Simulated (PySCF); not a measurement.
## Electronic structure of C$_{4}$H$_{3}$F$_{2}$NOS (SMILES COc1nsc(F)c1F) in real space

The calculation's input:

```
{"job": {"kind": "nmr", "xc": "PBE0", "basis": "pcSseg-1", "pop": false}, "charge": 0, "multiplicity": 1}
C      2.216800    -0.168900     0.141500
O      1.111700     0.628100    -0.251500
C     -0.084500     0.093800    -0.048300
N     -0.262300    -1.088700     0.480800
S     -1.845200    -1.479300     0.610400
C     -2.368500     0.012800    -0.079200
F     -3.650100     0.304000    -0.245700
C     -1.286800     0.782600    -0.395600
F     -1.325200     1.996900    -0.947900
H      2.219000    -1.114100    -0.404900
H      2.173000    -0.381500     1.211300
H      3.103300     0.413600    -0.096900
```

Run with:

```sh
OMP_NUM_THREADS=1 python probes_run.py task.json out
```

Geometry: GFN2-xTB, NEB image 0 of 0 to 8.

These are results of PySCF 2.14.0, PBE0/pcSseg-1, SCF density, gas phase, non-relativistic, not measurements.

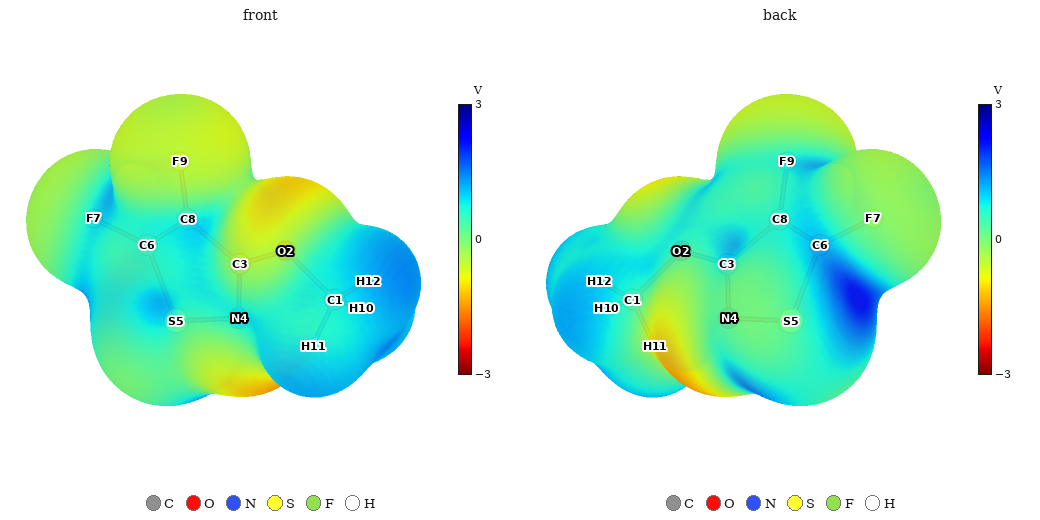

Figure 1. The electrostatic potential painted on the density surface at 0.004 e/bohr³, seen from the front and from behind; the colour scale runs from red (negative) to blue (positive).

Q: Where is the surface potential most negative and most positive?

A: The most negative region (about −1.4 V) lies over N4, the most positive (about +2.2 V) over S5. N4 is a likely acceptor of a hydrogen bond.

Q: How polar is the molecule by this calculation?

A: Its dipole moment is 1.62 D.

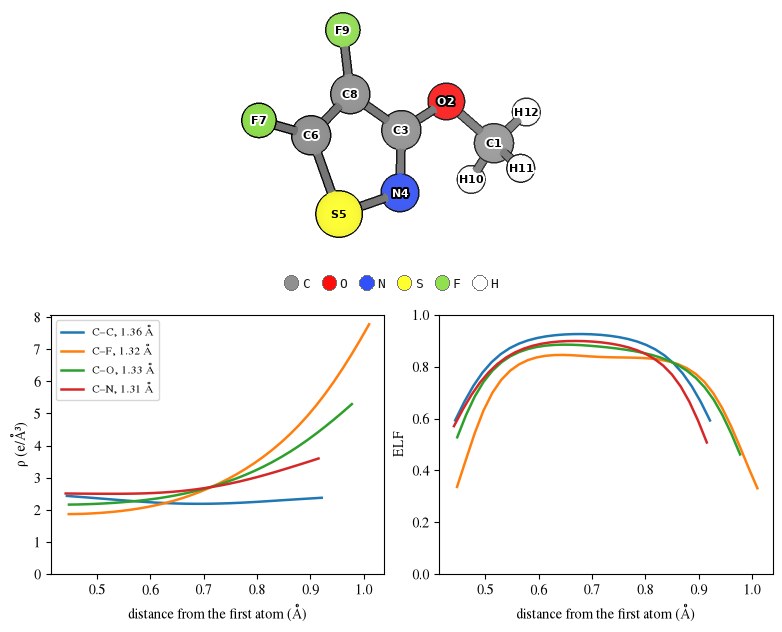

Figure 2. Total electron density and electron localisation function along straight lines between neighbouring atoms. The curves leave out the atomic cores. The structure is drawn too.

Q: What kind of bonding do the profiles show?

A: C–C (1.36 Å): the density is about 2.2 e/Å³ at the midpoint; the ELF peaks at about 0.95 between the atoms (a covalent bond).
C–F (1.32 Å): the density is about 2.4 e/Å³ at the midpoint; the ELF peaks at about 0.85 between the atoms (a polar covalent bond).
C–O (1.33 Å): ρ at the midpoint is about 2.5 e/Å³; the ELF peaks at about 0.90 between the atoms: a shared but strongly polarised pair.
C–N (1.31 Å): ρ at the midpoint is about 2.6 e/Å³; the ELF peaks at about 0.90 between the atoms (a covalent bond).

Timing: the PBE0/pcSseg-1 NMR shielding run behind this (12 atoms in its input) took 28 s of wall time on one thread of Intel Xeon Platinum 8488C, with a peak memory of 0.79 GiB. The host was shared with other jobs, which can slow a run.
